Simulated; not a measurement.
# Na₂Ca₃Mg₂Al₄Fe₂Si₁₂O₃₈ glass: a cell of the computed structure

A Na₂Ca₃Mg₂Al₄Fe₂Si₁₂O₃₈ glass at 2.85 g/cm³. The cell comes from a melt at 3000 K, run with Guillot and Sator's pair potential (2007) with the boron terms of Wang and co-workers (2018) and cooled to 300 K at 1000 K/ps; the structure is a snapshot at 300 K. The frame is the periodic cell; solids at its faces reach over the edge.

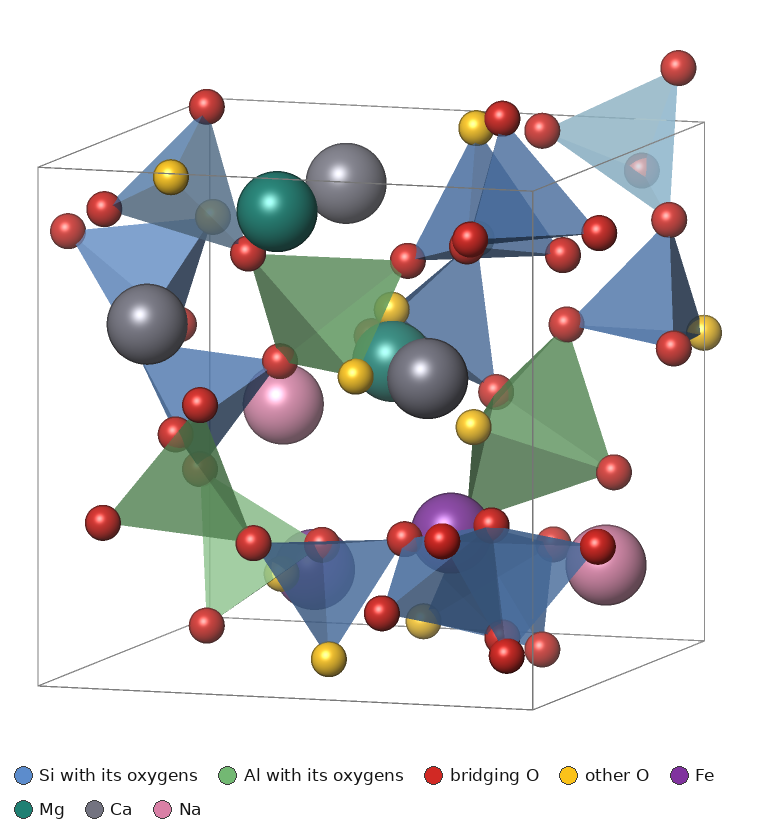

Each solid has a Si or Al atom inside and that atom's oxygens at its corners. 27 of the 38 oxygens (red) bridge: they belong to two or more such atoms. The other 11 (yellow) don't. Neighbouring polyhedra share one corner each, never an edge. Real glass of this kind has fewer aluminium atoms without exactly four oxygens; some of these come from the fast quench.

Cost of the run (SCF, PBE, spin-polarised, Na2Ca3Mg2Al4Fe2Si12O38, 63 atoms, k-mesh 1×1×1, cutoff 420 eV): 27 s of wall time on 4 threads of Arm Neoverse V1, shared host.
